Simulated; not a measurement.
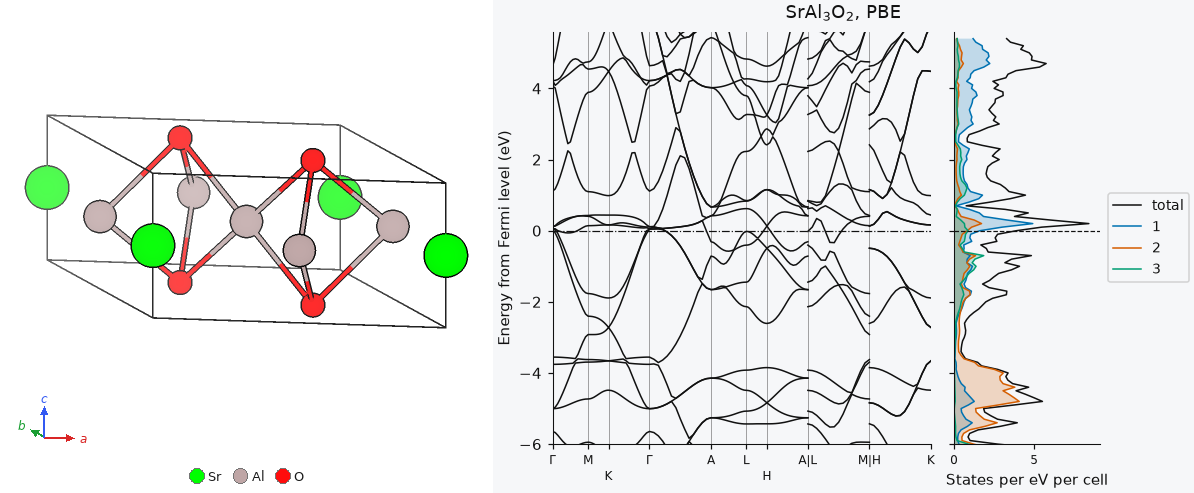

Band structure and density of states, beside the structure. Energies are counted from the Fermi level. The partial curves are projected on Löwdin-orthogonalised atomic shells; they sum to less than the total at higher energies, where shells without a projector contribute.

Structure: SrAl3O2, space group P6/mmm (No. 191), 6 atoms in the cell.

DFT PBE, scalar-relativistic, plane waves, PAW, no spin polarisation, 6×6×12 k mesh, 420 eV cutoff, Gaussian smearing of 0.1 eV.

The numbered curves are projections. Which is which? The candidates: Al 3p, Al 3s, O 2p.

Answer. 1 is Al 3p; 2 is O 2p; 3 is Al 3s.

Metal, semiconductor or insulator?

Answer. A metal: bands cross the Fermi level along this path.

The structure is an invented one, so it need not be a known or stable phase. The electron count is odd and the run has no spin polarisation, so a magnetic state may lie lower.

Time and hardware: the PBE single point behind this (6 atoms in its input) took 97 s of wall time on one thread of Intel Xeon at 2.7 GHz, with a peak memory of 0.52 GiB. The host was shared with other jobs. The program was a development build.
